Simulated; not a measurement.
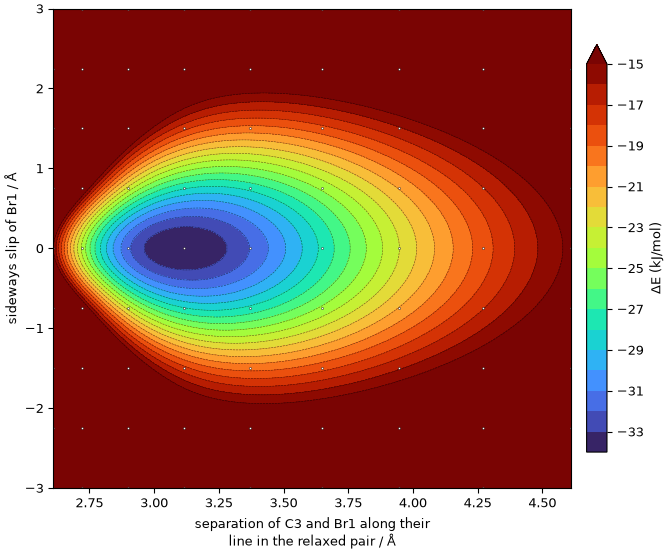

The pair Br···CO₂, charge −1. 
- First axis: separation of C3 and Br1 along their line in the relaxed pair. Second axis: sideways slip of Br1.
- Nothing is relaxed (both partners rigid).
- Grid: 9 × 9 points; 62 points were computed and 19 follow by symmetry.
- Points are written as (first, second).
- Energies: kJ/mol, counted from the ion and the molecule far apart, frozen as in the relaxed pair, each in its own basis (no counterpoise correction).
- Method: RKS PBE0-D4/def2-TZVPD.

The picture shows filled contours, dots at the grid points, one colour for all values above the top of the scale. Between grid points the surface is interpolated.

Where is the minimum, and how stiff is the well along each coordinate?

The interpolated minimum is at the first coordinate ≈ 3.105 Å, sideways slip of Br1 ≈ 0.00 Å. The curvatures there are about 0.82 eV/Å² and 0.29 eV/Å², with a cross term of about 0 eV/Å². Round the minimum the two coordinates are nearly uncoupled. (1 eV is 96.5 kJ/mol.)

Time and hardware: the run behind this (4 atoms in its input) needed 8.8 min of wall time on one thread of Arm Neoverse V1. Launch command: `dft run input.yaml --threads 1 --pin off --max-ram 2560MiB --backend cpu --events-out ev --progress --plain --runs-dir out`. The host was shared, so the time is rough. The program was a development build.
